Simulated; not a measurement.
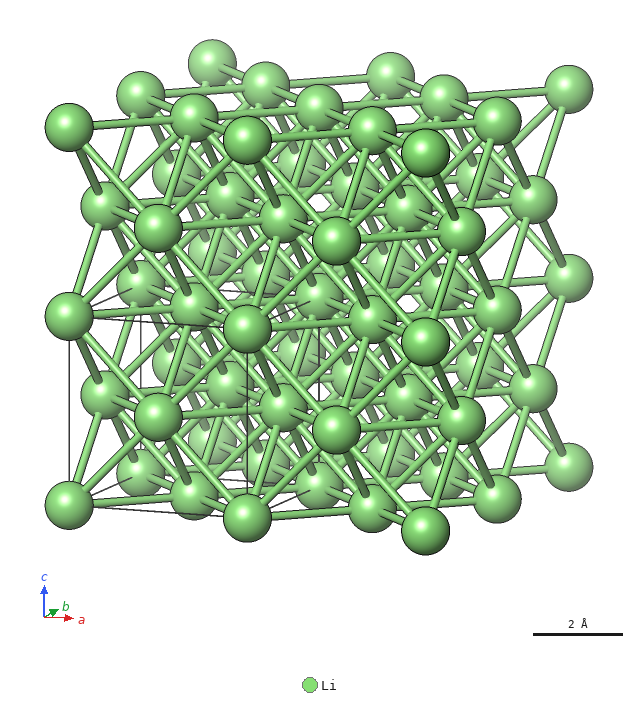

**Figure 1.** The input geometry (ball-and-stick view of the cell 4 times as large as that of the calculation, set on its symmetry axes, repeated 2 × 2 × 2, seen slightly off an axis). An atom can appear more than once, as a periodic image.

Li: geometry relaxation

System: Li (Fm-3m, 1 atom in the cell).
Method: DFT, PBE, PAW with the program's default frozen-core files, scalar-relativistic, no spin polarisation.

The structure was built on a prototype by a generator; it need not be a known phase. It belongs to a series of runs on one base structure; here: cell relaxed at zero pressure.

### Input
```yaml
crystal:
  lattice:
    - [0.0, 2.1612712567, 2.1612712567]
    - [2.1612712567, 0.0, 2.1612712567]
    - [2.1612712567, 2.1612712567, 0.0]
  atoms:
    - { symbol: Li, position: [0.0, 0.0, 0.0] }
kpoints:
  mp_grid: { grid: [16, 16, 16] }
scf:
  occupations: { method: fermi_dirac, width: 0.08 }
hamiltonian:
  xc: pbe
  pseudopotentials: { kind: paw }
output:
  forces: true
  stress: true
  write_density: true
  write_potential: true
  elf: true
  volumetric_format: npy
relax:
  f_tol: 0.005
  max_steps: 40
  cell: {}
```

Launch command:
```bash
dft run input.yaml --threads 1 --pin off --max-ram 3584MiB --backend cpu --events-out ev --progress --plain --runs-dir out
```

### Log
```
Engine: dft, aarch64-unknown-linux-gnu
Pseudopotentials: kind: paw
Pseudopotential: Li, paw, valence charge 3, recommended cutoff 420 eV (normal), Li.paw
Functional definition: PBE
  parameter kappa = 0.804
  parameter beta = 0.06672455060314922
  exchange = pbe_x(kappa = kappa, mu = beta*pi^2/3)
  correlation = pbe_c(beta = beta)
Crystal: 1 atoms, lattice volume = 20.191 Å³
Basis set: ecut = 420 eV, 411 PW (Γ), exchange–correlation on 48×48×48 points (8 copies of the dense FFT grid, shifted against one another)
Bands: 6, of which v1, the nominal top of the filled ones, is band 2 counted from 1 (1 counted from 0)
Symmetry: 48 space group operations
Space group: Fm-3m (ITA 225), of the structure as read, at distance tolerance 2.7e-5 Å
k-points: 145 of 4096
Non-local potential: Li, projectors of the file, l = 0: 3, l = 1: 2, l = 2: 1
PAW form: soft (Blöchl's): semilocal exchange-correlation on the pseudo side does not see the compensation charge
PAW one-centre angular grid: Li, 110 points (default); XC on 64 Gauss nodes
Initial density: superposition of atomic densities (neutral atoms: chi_scale 0, normalization atom), corrected by the library's trained network
Initial wavefunctions: pseudopotential atomic-orbital guess
Functional: x = pbe(κ = 0.804, μ = 0.2195149727645171), c = pbe(β = 0.06672455060314922)
SCF iter   1: F=—  HF=-204.694584 eV  |F-HF|=—  |Δ(HF+E_count)|=         —  Δρ=2.14e-4  dr2=9.70e-6  ethr=1.77e-3  ⟨swp⟩=4.1  Hψ=6691  notcnv=0
preconditioner: auto → none  [metal: Δε(μ)=0.017 eV  Ē_g=10.551 eV  σ=0.080 eV  W_gap=0.05  n_scr=0 (ndim 8)  ℏωp=8.3 eV  f_vac=0.000  D(μ)=0.43/eV (n_scr^D=0)]
SCF iter   2: F=—  HF=-204.694585 eV  |F-HF|=—  |Δ(HF+E_count)|=   7.90e-7  Δρ=1.10e-4  dr2=2.60e-6  ethr=3.23e-7  ⟨swp⟩=1.9  Hψ=2185  notcnv=0
iter 3 did not close the SCF: its close was put off for the readings that it lacked (scf_convergence_deferred on its scf_iter line)
SCF iter   3: F=-204.694586 eV  HF=-204.694586 eV  |F-HF|=6.47e-9  |Δ(HF+E_count)|=   1.50e-6  Δρ=6.74e-6  dr2=5.90e-9  ethr=8.67e-8  ⟨swp⟩=2.0  Hψ=1077  notcnv=0
iter 4 did not close the SCF: its close was put off for the readings that it lacked (scf_convergence_deferred on its scf_iter line)
SCF iter   4: F=-204.694586 eV  HF=-204.694586 eV  |F-HF|=7.11e-11  |Δ(HF+E_count)|=   5.07e-9  Δρ=8.61e-7  dr2=1.41e-10  ethr=1.97e-10  ⟨swp⟩=2.3  Hψ=1093  notcnv=0
iter 5 did not close the SCF: its close was put off for the readings that it lacked (scf_convergence_deferred on its scf_iter line)
SCF iter   5: F=-204.694586 eV  HF=-204.694586 eV  |F-HF|=5.40e-12  |Δ(HF+E_count)|=  8.04e-11  Δρ=2.50e-7  dr2=1.01e-11  ethr=4.69e-12  ⟨swp⟩=2.0  Hψ=1091  notcnv=0
SCF iter   6: F=-204.694586 eV  HF=-204.694586 eV  |F-HF|=2.84e-14  |Δ(HF+E_count)|=  6.00e-12  Δρ=5.68e-8  dr2=4.32e-13  ethr=1.00e-12  ⟨swp⟩=2.6  Hψ=2484  notcnv=0
SCF 1 converged in 6 iterations: F = -204.694586 eV  dr2 = 4.32e-13
  greatest PAW one-centre occupation: 1.000 electrons in one spin orbital (limit 2), on the Li atom at site 0 (counted from 0), in its partial waves of l = 0
relax step   1: F+E_penalty+E_count = -204.69458601 eV  Δ(F+E_penalty+E_count) = +0.000e0 eV  max|allowed force component| = 0.000e0 eV/Å  Δτ_max = 0.0000 Å  P = +0.012 GPa  Ω = 20.191 Å³  (6 SCF iters, accepted)
Initial density: handed on by an earlier stage of this run
Initial wavefunctions: pseudopotential atomic-orbital guess (no wavefunctions were taken with the density)
iter 1 solved again at ethr=3.45e-10 eV; its pass at ethr=3.10e-3 eV (dr2=1.03e-8 eV) is discarded
SCF iter   1: F=—  HF=-204.694585 eV  |F-HF|=—  |Δ(HF+E_count)|=         —  Δρ=1.18e-7  dr2=1.39e-12  ethr=3.45e-10  ⟨swp⟩=3.3  Hψ=9579  notcnv=0
SCF iter   2: F=-204.694586 eV  HF=-204.694586 eV  |F-HF|=4.83e-13  |Δ(HF+E_count)|=   8.31e-7  Δρ=5.89e-8  dr2=4.81e-13  ethr=1.00e-12  ⟨swp⟩=5.6  Hψ=4125  notcnv=0
SCF 2 converged in 2 iterations: F = -204.694586 eV  dr2 = 4.81e-13
relax step   2: F+E_penalty+E_count = -204.69458601 eV  Δ(F+E_penalty+E_count) = +5.684e-14 eV  max|allowed force component| = 0.000e0 eV/Å  Δτ_max = 0.0000 Å  P = +0.012 GPa  Ω = 20.191 Å³  stress off target by 1.23e-2 GPa  SCF on the basis re-selected at this cell (its energy is not comparable with the rows above)  (2 SCF iters)
```

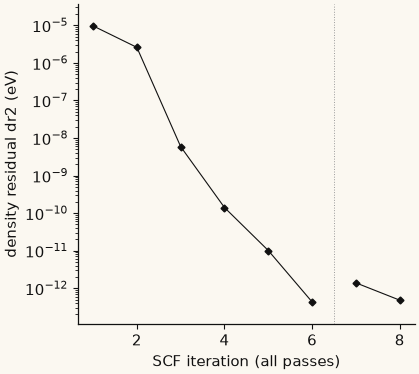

**Figure 2.** Convergence of the self-consistent field: density residual dr2 against the SCF iteration. The dotted lines part the SCF passes of the relaxation: geometry steps, rejected trials and re-solves on a re-selected basis. The passes take 6 and 2 iterations.

```
basis re-selected at this cell: Δ(F+E_penalty+E_count) = +5.684e-14 eV, ΔP = +0.000 GPa vs the last step (what re-selecting the basis moved, of the pressure what is left beyond the Pulay correction that the steps carried, after the strain that the cell walked since its last selection, with what the two solves' SCF thresholds leave and, on support functions, any second-order correction that the steps lacked; it is no measure of the basis error at this ecutwfc). This SCF's stress stands 1.23e-2 GPa from its target on what of the cell is left free (relax.cell.stress_tol is 5.00e-2 GPa) and its largest allowed force component is 0.00e0 eV/Å (relax.f_tol is 5.00e-3 eV/Å): within both
SCF converged after 2 iterations
Free energy (F): -204.694586 eV
Harris-Foulkes:  -204.694586 eV  (|F-HF|=4.83e-13)
Internal energy: -204.685367 eV  (E = F + TS)
E sigma→0 (E₀):  -204.689976 eV
Entropy (-TS):   -0.009219 eV (-9.219 meV/atom)
Fermi energy:    1.021606 eV
--- Per-component energies (eV) ---
  E_band       = -91.264355
  E_kinetic    = 21.218986
  E_local      = -132.052904  (includes V_loc(G=0)·N_el)
  E_nonlocal   = -33.243300
  E_hartree    = 39.208816
  E_xc         = -10.074167
  E_vxc        = -12.968310  (∫ρ·V_xc dr)
  E_paw        = -21.012018  (= ΣΔE_a)
  E_vpaw       = -12.636473  (= ΣTr[D̂ρ^β])
  E_aug_tail   = 0.000007  (compensation charges beyond the density's cutoff)
  E_ewald      = -68.730787
  E_smearing   = -0.009219  (= −TS)
  E_closure    = 0.000000  (closes the sum)
  Σ components = -204.694586   (vs F -204.694586, Δ=0.00e0)
--- Forces (eV/Å), atoms counted from 1 ---
  atom   1  Li     0.00000000    -0.00000000     0.00000000
  max |Σ_I F_I| component: 7.56e-31 eV/Å
--- Stress (GPa, compression-positive) ---
        0.012264       0.000000      -0.000000
        0.000000       0.012264      -0.000000
        0.000000       0.000000       0.012264
  P = ⅓ Tr σ = 0.0123 GPa (0.123 kbar)
--- Band table (eV; the first three rows and the last of 145) ---
  k-point 0: bands = ["-45.4722", "-2.5432", "15.4271", "15.4271", "15.4271", "19.3115"]
  k-point 1: bands = ["-45.4715", "-2.4732", "14.6450", "15.2640", "15.2640", "18.6327"]
  k-point 2: bands = ["-45.4695", "-2.2628", "12.8935", "14.8979", "14.8979", "18.5317"]
  k-point 144: bands = ["-45.4480", "4.5397", "4.5397", "5.4358", "9.7579", "18.1209"]
--- Relaxed structure (1 steps of the walk, 1 accepted, 1 SCFs on fresh bases) ---
  F+E_penalty+E_count = -204.69458601 eV   max|allowed force component| = 0.000e0 eV/Å   (the final SCF, on the basis selected at the relaxed cell)
  cell:  # Å, volume = 20.1910 Å³
    - [0.0, 2.1612712567, 2.1612712567]
    - [2.1612712567, 0.0, 2.1612712567]
    - [2.1612712567, 2.1612712567, 0.0]
  atoms:
    - { symbol: Li, position: [0.0, 0.0, 0.0] }
```

### File rho_z.tsv
```
# z_ang	rho[e/angstrom^3]
# format = dft-planar-average/11
# lattice	0.000000000	2.161271257	2.161271257
# lattice	2.161271257	0.000000000	2.161271257
# lattice	2.161271257	2.161271257	0.000000000
# sites	1
# site	3	0.000000000	0.000000000	0.000000000
0.000000	4.671232e-1
0.127354	4.291598e-1
0.254708	3.330812e-1
0.382062	2.203165e-1
0.509417	1.301920e-1
0.636771	7.950038e-2
0.764125	6.029123e-2
0.891479	5.533942e-2
1.018833	5.395692e-2
1.146187	5.351132e-2
1.273541	5.356271e-2
1.400895	5.365882e-2
1.528250	5.368136e-2
1.655604	5.365882e-2
1.782958	5.356271e-2
1.910312	5.351132e-2
2.037666	5.395692e-2
2.165020	5.533942e-2
2.292374	6.029123e-2
2.419728	7.950038e-2
2.547083	1.301920e-1
2.674437	2.203165e-1
2.801791	3.330812e-1
2.929145	4.291598e-1
```

### File v_z.tsv
```
# z_ang	v_es[eV]	v_tot[eV]
# format = dft-planar-average/11
# xc	pbe
# density_cutoff_ev	1680
# datasets	Li=:simpson_from_first_knot:soft
# lattice	0.000000000	2.161271257	2.161271257
# lattice	2.161271257	0.000000000	2.161271257
# lattice	2.161271257	2.161271257	0.000000000
# sites	1
# site	3	0.000000000	0.000000000	0.000000000
0.000000	-3.506437e0	-1.098930e1
0.127354	-3.314984e0	-1.074524e1
0.254708	-2.777741e0	-1.006976e1
0.382062	-1.985768e0	-9.060616e0
0.509417	-1.044547e0	-7.858547e0
0.636771	-4.572018e-2	-6.647861e0
0.764125	9.006215e-1	-5.546994e0
0.891479	1.651851e0	-4.699412e0
1.018833	2.139384e0	-4.244279e0
1.146187	2.473306e0	-4.002588e0
1.273541	2.732627e0	-3.768084e0
1.400895	2.889443e0	-3.608049e0
1.528250	2.942666e0	-3.562244e0
1.655604	2.889443e0	-3.608049e0
1.782958	2.732627e0	-3.768084e0
1.910312	2.473306e0	-4.002588e0
2.037666	2.139384e0	-4.244279e0
2.165020	1.651851e0	-4.699412e0
2.292374	9.006215e-1	-5.546994e0
2.419728	-4.572018e-2	-6.647861e0
2.547083	-1.044547e0	-7.858547e0
2.674437	-1.985768e0	-9.060616e0
2.801791	-2.777741e0	-1.006976e1
2.929145	-3.314984e0	-1.074524e1
```

### Trajectory as extended XYZ (Å, eV, eV/Å), 2 frames, from step=1 to step=2
```
1
Lattice="0.0000 2.1613 2.1613 2.1613 0.0000 2.1613 2.1613 2.1613 0.0000" Properties=species:S:1:pos:R:3:forces:R:3 step=1 energy=-204.69459 pressure_GPa=0.01
Li    0.0000    0.0000    0.0000    0.0000   0.0000   0.0000
1
Lattice="0.0000 2.1613 2.1613 2.1613 0.0000 2.1613 2.1613 2.1613 0.0000" Properties=species:S:1:pos:R:3:forces:R:3 step=2 energy=-204.69459 pressure_GPa=0.01
Li    0.0000    0.0000    0.0000    0.0000   0.0000   0.0000
```

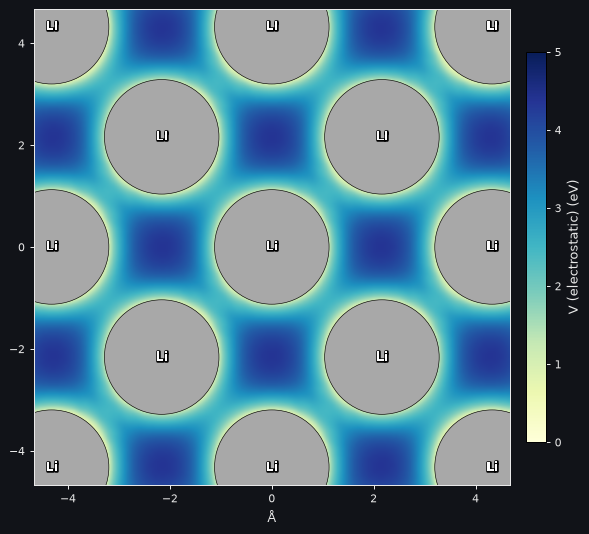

**Figure 3.** Electrostatic potential energy of an electron on the (010) plane of the conventional cell. Grey discs, where drawn, cover atomic cores. Outside the cores the potential energy rises away from the atoms and is highest about 2.1 Å from the nearest atoms; outside the discs it spans about 3 eV, and its zero is arbitrary. Core electrons are frozen (PAW), so the fields are smoothed inside the atomic spheres.

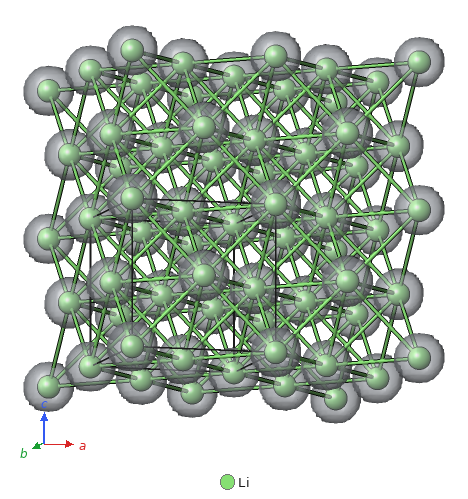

**Figure 4.** Isosurface of the valence pseudo-density at 0.1 e/Å³ (grey), seen at an oblique angle. Sticks mark near contacts. The outline is the cell set on symmetry axes. At this value the density breaks into separate islands; it holds about 65 % of the electrons treated as valence (semicore included). It is pinched off along the Li–Li (3.06 Å) contacts. On the grid the lowest density along these lines, outside the cores, is 0.05 e/Å³ (Li–Li, 3.06 Å).

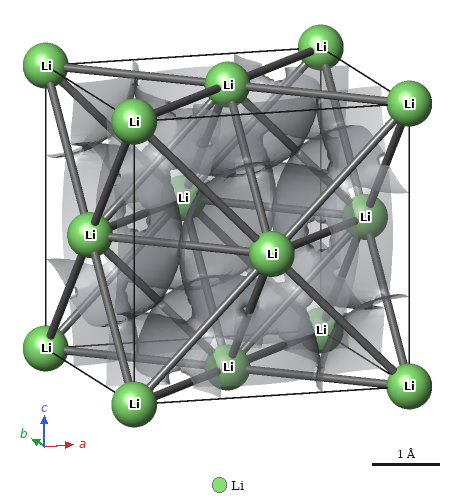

**Figure 5.** Isosurface of the ELF at 0.55 (grey), seen slightly off an axis. Core shells and regions of very low density are left out. Sticks mark near contacts. The outline is the cell set on symmetry axes. Profiles from the grid: Li–Li (3.06 Å): the ELF is about 0.55 at the midpoint, as expected for metallic bonding.

### Key numbers

| quantity | value |
| --- | --- |
| outcome | converged |
| space group (tolerance 0.01 Å) | Fm-3m (225) |
| electrons treated | 3 |
| free energy | −204.6946 eV |
| Fermi energy | 1.022 eV |
| pressure | 0.01 GPa |
| final volume | 20.19 Å³ |
| largest force (length of the vector) at the end | under 0.001 eV/Å |
| final cell | a = 3.056 Å, b = 3.056 Å, c = 3.056 Å, α = 60.00°, β = 60.00°, γ = 60.00° |
| hardware | 1 thread of Arm Neoverse V2, 112 GiB of memory available, shared host |
| wall time | 2.3 s |
| peak memory | 0.28 GiB |
